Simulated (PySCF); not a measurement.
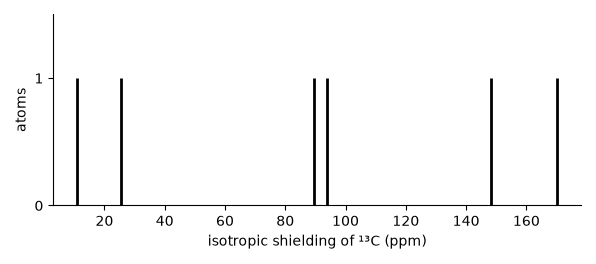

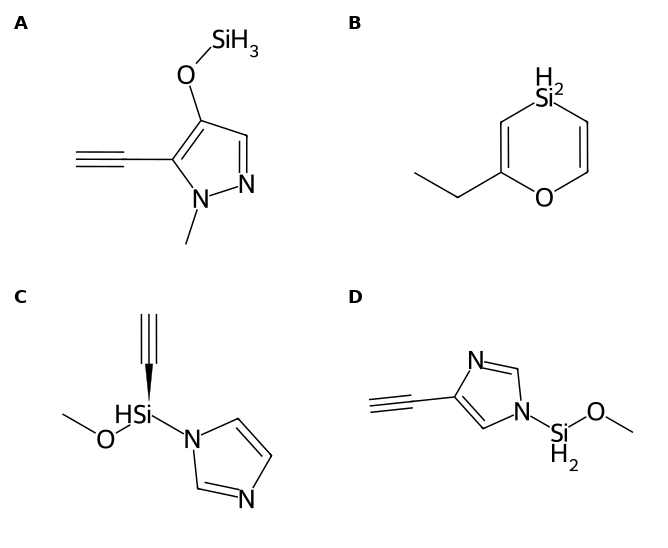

The sticks are computed shieldings of one of the molecules, for one fixed geometry (GFN2-xTB) with near-equal lines merged to their mean. Low shielding means a high chemical shift. Method: GIAO PBE0/pcSseg-1 NMR shielding, non-relativistic, gas phase (PySCF 2.14.0).

### Which molecule gives this pattern?

B, `CCC1=C[SiH2]C=CO1`. Its 6 C atoms give lines at 11.0, 25.4, 89.4, 93.9, 148.3, 170.2 ppm.

The geometry is semi-empirical. Around Si such bond lengths and angles can be off by a tenth of an ångström or more and by several degrees, and values that hang on the shape move with them.

Timing: 4 timed runs behind this (PBE0/pcSseg-1 NMR shielding; inputs of 18 atoms) took 54 to 88 s of wall time each, on one thread of Intel Xeon at 2.7 GHz. The hosts were shared, so the times are rough.
